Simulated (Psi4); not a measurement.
# IF (iodine monofluoride): M06-2X/def2-TZVPD (core potential, sweep point 7)

What is the vertical ionisation energy of IF (iodine monofluoride) at M06-2X/def2-TZVPD (core potential, sweep point 7)? 

The results are computed with Psi4 1.11.

4 further runs of the same task are left out: 4 set aside as unsound or not needed.

## 1. The structure to begin with

IF has 2 atoms, charge 0, and is taken as a singlet. SMILES: `FI`. Geometry: the measured bond length.

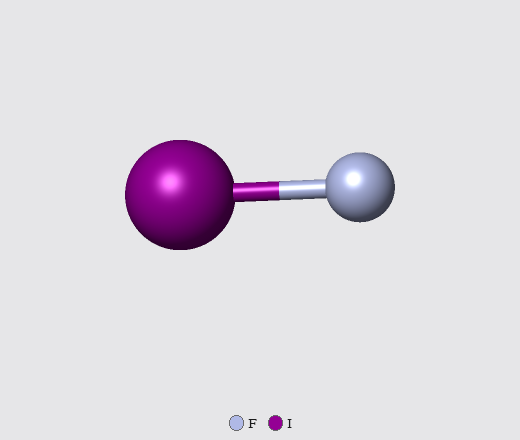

The structure, seen from a chosen angle (fluorine light blue, iodine purple).

## 2. A single-point energy at M06-2X/def2-TZVPD (core potential, sweep point 7)

input.in

```
memory 1.6 GB

molecule mol {
  0 1
  F      0.00000000     0.00000000     0.00000000
  I      0.00000000     0.00000000     3.60892147
  units au
  symmetry c1
}

set basis def2-TZVPD
set reference rks
set puream true
set scf_type pk
set dft_radial_points 150
set dft_spherical_points 974

energy("m06-2x")
```

Run with:

```
$ psi4 -i input.in -o input.out -n 1
```

input.out:

```text
Psi4 1.11 release

   => Loading Basis Set <=

    Name: DEF2-TZVPD
    Role: ORBITAL
    Keyword: BASIS

    !!!  WARNING: ECP capability is in beta. Please check occupations closely.  !!!

         ---------------------------------------------------------
                                   SCF
                              RKS Reference
                        1 Threads,   1525 MiB Core
         ---------------------------------------------------------

  ==> Geometry <==

    Molecular point group: c1
    Full point group: C_inf_v

    Geometry (in Bohr), charge = 0, multiplicity = 1:

       Center              X                  Y                   Z               Mass
    ------------   -----------------  -----------------  -----------------  -----------------
         F            0.000000000000     0.000000000000    -3.138994163631    18.998403162730
         I            0.000000000000     0.000000000000     0.469927306369   126.904471900000

  Running in c1 symmetry.

  Rotational constants: A = ************  B =      0.27971  C =      0.27971 [cm^-1]
  Rotational constants: A = ************  B =   8385.51797  C =   8385.51797 [MHz]
  Nuclear repulsion =   62.345496257085365

  Charge       = 0
  Multiplicity = 1
  Electrons    = 34
  Nalpha       = 17
  Nbeta        = 17

  ==> Algorithm <==

  SCF Algorithm Type is PK.
  DIIS enabled.
  MOM disabled.
  Fractional occupation disabled.
  Guess Type is SAD.
  Energy threshold   = 1.00e-06
  Density threshold  = 1.00e-06
  Integral threshold = 1.00e-12

  ==> Primary Basis <==

  Basis Set: DEF2-TZVPD
    Blend: DEF2-TZVPD
    Number of shells: 33
    Number of basis functions: 99
    Number of Cartesian functions: 115
    Spherical Harmonics?: true
    Max angular momentum: 3

  Core potential: DEF2-TZVPD
    Number of shells: 4
    Number of ECP primitives: 29
    Number of ECP core electrons: 28
    Max angular momentum: 3

  ==> DFT Potential <==

   => LibXC <=

    Version 7.1.2

   => Composite Functional: M06-2X <=

    Deriv               =              1
    GGA                 =           TRUE
    Meta                =           TRUE

    Exchange Hybrid     =           TRUE
    MP2 Hybrid          =          FALSE

   => Exchange Functionals <=

    1.0000   XC_HYB_MGGA_X_M06_2X

   => Exact (HF) Exchange <=

    0.5400               HF

   => Correlation Functionals <=

    1.0000   XC_MGGA_C_M06_2X

   => LibXC Density Thresholds  <==

    XC_MGGA_C_M06_2X:  1.00E-12
    XC_HYB_MGGA_X_M06_2X:  1.00E-15

   => Molecular Quadrature <=

    Radial Scheme          =       TREUTLER
    Pruning Scheme         =           NONE
    Nuclear Scheme         =       TREUTLER

    Blocking Scheme        =         OCTREE
    BS radius alpha        =              1
    Pruning alpha          =              1
    Radial Points          =            150
    Spherical Points       =            974
    Total Points           =         282970
    Total Blocks           =           2199
    Max Points             =            256
    Max Functions          =             98
    Weights Tolerance      =       1.00E-15

  ==> Integral Setup <==

  Using in-core PK algorithm.
   Calculation information:
      Number of atoms:                   2
      Number of AO shells:              33
      Number of primitives:             57
      Number of atomic orbitals:       115
      Number of basis functions:        99

      Integral cutoff                 1.00e-12
      Number of threads:                 1

  Performing in-core PK
  Using 24507450 doubles for integral storage.
  We computed 152357 shell quartets total.
  Whereas there are 157641 unique shell quartets.

  ==> DiskJK: Disk-Based J/K Matrices <==

    J tasked:                  Yes
    K tasked:                  Yes
    wK tasked:                  No
    Memory [MiB]:              732
    Schwarz Cutoff:          1E-12

  Cached 20.0% of DFT collocation blocks in 0.333 [GiB].

  Minimum eigenvalue in the overlap matrix is 1.9750817260E-03.
  Reciprocal condition number of the overlap matrix is 3.9978170752E-04.
    Using symmetric orthogonalization.

  ==> Pre-Iterations <==

  SCF Guess: Superposition of Atomic Densities via on-the-fly atomic UHF (no occupation information).

   -------------------------
    Irrep   Nso     Nmo
   -------------------------
     A         99      99
   -------------------------
    Total      99      99
   -------------------------

  ==> Iterations <==

                        Total Energy        Delta E     RMS |[F,P]|

   @RKS iter SAD:  -394.92289485295794   -3.94923e+02   0.00000e+00
   @RKS iter   1:  -397.21781477069828   -2.29492e+00   7.89063e-03 DIIS/ADIIS
   @RKS iter   2:  -397.36647418427987   -1.48659e-01   5.70926e-03 DIIS/ADIIS
   @RKS iter   3:  -397.44279452835360   -7.63203e-02   3.75507e-04 DIIS/ADIIS
   @RKS iter   4:  -397.44293384126922   -1.39313e-04   2.66507e-04 DIIS/ADIIS
   @RKS iter   5:  -397.44310545408820   -1.71613e-04   6.98710e-05 DIIS
   @RKS iter   6:  -397.44311912809741   -1.36740e-05   2.14653e-05 DIIS
   @RKS iter   7:  -397.44312026891396   -1.14082e-06   1.72447e-06 DIIS
   @RKS iter   8:  -397.44312029671704   -2.78031e-08   5.15647e-07 DIIS
  Energy and wave function converged.

  ==> Post-Iterations <==

   Electrons on quadrature grid:
      Ntotal   =   33.9999999980 ; deviation = -2.024e-09

    Orbital Energies [Eh]
    ---------------------

    Doubly Occupied:

       1A    -25.252889     2A     -7.164977     3A     -5.165529
       4A     -5.144353     5A     -5.144353     6A     -2.133878
       7A     -2.125385     8A     -2.125385     9A     -2.107747
      10A     -2.107747    11A     -1.323413    12A     -0.807832
      13A     -0.546305    14A     -0.539832    15A     -0.539832
      16A     -0.344748    17A     -0.344748

    Virtual:

      18A     -0.090084    19A      0.016778    20A      0.023510
      21A      0.023510    22A      0.037465    23A      0.104606
      24A      0.105631    25A      0.105631    26A      0.117719
      27A      0.117719    28A      0.167403    29A      0.167403
      30A      0.172730    31A      0.271001    32A      0.272087
      33A      0.272087    34A      0.318267    35A      0.361244
      36A      0.361244    37A      0.377964    38A      0.377964
      39A      0.442735    40A      0.519277    41A      0.519278
      42A      0.577718    43A      0.647189    44A      0.647189
      45A      0.721422    46A      0.769216    47A      0.769216
      48A      0.897525    49A      0.897525    50A      0.927809
      51A      0.927809    52A      1.015768    53A      1.074909
      54A      1.090646    55A      1.090646    56A      1.211856
      57A      1.259301    58A      1.259301    59A      1.447501
      60A      1.511949    61A      1.511949    62A      1.535458
      63A      1.535458    64A      1.625751    65A      2.289233
      66A      2.289247    67A      2.325941    68A      2.325941
      69A      2.619081    70A      3.104237    71A      3.104237
      72A      3.108241    73A      3.108241    74A      3.220153
      75A      3.220153    76A      3.387363    77A      3.387363
      78A      3.397649    79A      3.738558    80A      4.115504
      81A      4.381461    82A      6.895003    83A      6.895009
      84A      6.918387    85A      6.918387    86A      6.940339
      87A      6.940339    88A      7.027224    89A      8.448297
      90A      8.448336    91A      8.489278    92A      8.489278
      93A      8.723261    94A     34.467095    95A     34.467095
      96A     34.573159    97A     42.742105    98A     57.146697
      99A    117.507400

    Final Occupation by Irrep:
              A
    DOCC [    17 ]
    NA   [    17 ]
    NB   [    17 ]

  @RKS Final Energy:  -397.44312029671704

   => Energetics <=

    Nuclear Repulsion Energy =             62.3454962570853652
    One-Electron Energy =                -780.9627684947729449
    Two-Electron Energy =                 336.8823948315614416
    DFT Exchange-Correlation Energy =     -15.7082428905909399
    Empirical Dispersion Energy =           0.0000000000000000
    VV10 Nonlocal Energy =                  0.0000000000000000
    Total Energy =                       -397.4431202967170407

Computation Completed

Properties will be evaluated at   0.000000,   0.000000,   0.000000 [a0]

Properties computed using the SCF density matrix

 Multipole Moments:

 ------------------------------------------------------------------------------------
     Multipole            Electronic (a.u.)      Nuclear  (a.u.)        Total (a.u.)
 ------------------------------------------------------------------------------------

 L = 1.  Multiply by 2.5417464519 to convert [e a0] to [Debye]
 Dipole X            :          0.0000014            0.0000000            0.0000014
 Dipole Y            :          0.0000041            0.0000000            0.0000041
 Dipole Z            :         17.3141315          -16.5027648            0.8113667
 Magnitude           :                                                    0.8113667

 ------------------------------------------------------------------------------------

	total time  =         11 seconds =       0.18 minutes

    Psi4 run time: 0:00:11.34
```

It took 12 s on 1 thread of AMD EPYC 9R45 (Zen 5), shared host; peak memory 0.76 GiB.

(Part 1 of 2 ends here.)
